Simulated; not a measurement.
**CH3BrF2Hf (SMILES [CH3][Hf]([F])([F])[Br]): density, localisation and related maps**

```yaml
atoms:
  - { symbol: C, position_ang: [-0.9727, -0.2463, 0.5928] }
  - { symbol: Hf, position_ang: [0.8777, 0.0984, -0.5270] }
  - { symbol: F, position_ang: [2.2495, -0.6726, 0.5255] }
  - { symbol: F, position_ang: [0.6560, -0.8357, -2.1586] }
  - { symbol: Br, position_ang: [1.1105, 2.5757, -0.8171] }
  - { symbol: H, position_ang: [-0.9362, 0.2437, 1.5723] }
  - { symbol: H, position_ang: [-1.1465, -1.3153, 0.7601] }
  - { symbol: H, position_ang: [-1.8384, 0.1521, 0.0520] }
```

Geometry: PBE0-D4/def2-TZVP; core potentials replace the inner electrons of Hf.

Method: RKS PBE0-D4/def2-TZVPP.

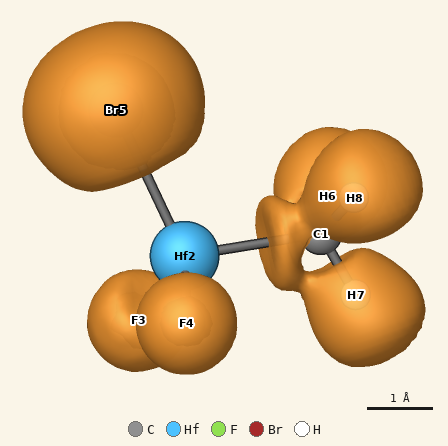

Figure 1. Isosurface of the electron localisation function at 0.75 (orange), seen at a tilt. Core shells and regions of very low density are left out.

What do the ELF domains correspond to?

Answer. The ELF exceeds this value in one region wrapped around Br (its valence shell), two regions wrapped around F (the valence shell of each) and one joined region spread over several atoms (C, H), in which their bonds and any lone pairs are merged.


Hf–F (1.89 Å): the ELF peaks at about 0.85 in the valence shell of F, 0.5 Å from its nucleus, and drops to about 0.25 between the two atoms. C–Hf (2.19 Å): the ELF peaks at about 0.95 in the valence shell of C, 0.7 Å from its nucleus, and is about 0.50 at the midpoint.

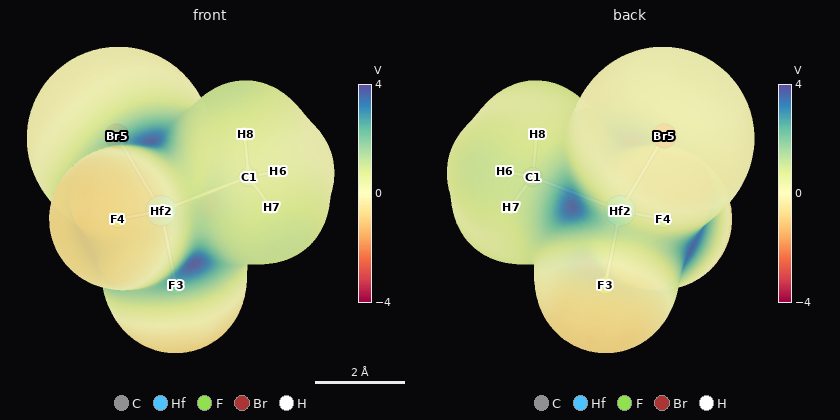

Figure 2. The molecular electrostatic potential painted on the density surface at 0.002 e/bohr³, seen from the front and from behind; red is negative and blue positive.

Describe the electrostatic potential map.

Answer. The most negative region (about −0.8 V) lies over F3 and F4, the most positive (about +3.5 V) over Hf2.

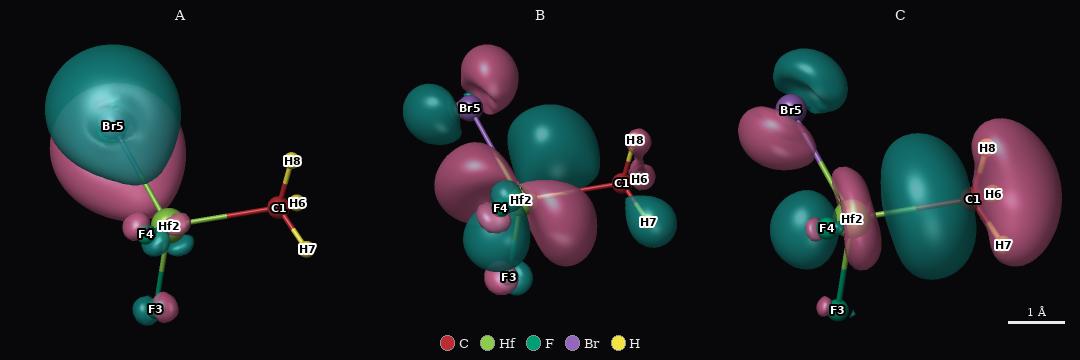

Figure 3. Three frontier orbitals at ±0.1 Å⁻³ᐟ² (teal and pink are the two phases), in no order.

Order the three orbitals by energy and name them.

Answer. A is the HOMO−1 (−9.02 eV). It lies mainly on Br5 (about 90 %); largely a lone pair of Br5. C is the HOMO (−8.54 eV). By Hirshfeld shares it lies mainly on C1 (about 50 %), Hf2 (about 25 %) and Br5 (about 10 %). B is the LUMO (−1.36 eV). It lies mainly on Hf2 (about 70 %), Br5 (about 15 %) and C1 (about 5 %).

What is the HOMO–LUMO gap?

Answer. 7.18 eV between the orbital energies.

Time and hardware: the PBE0-D4/def2-TZVPP single point behind this (8 atoms in its input) took 3.2 s on 4 threads of AMD EPYC 7B13. Launch command: `dft run in.yaml --threads 4 --pin off --events-out ev --progress --plain --max-ram 10444MiB`. The host was shared, and the program was a development build.
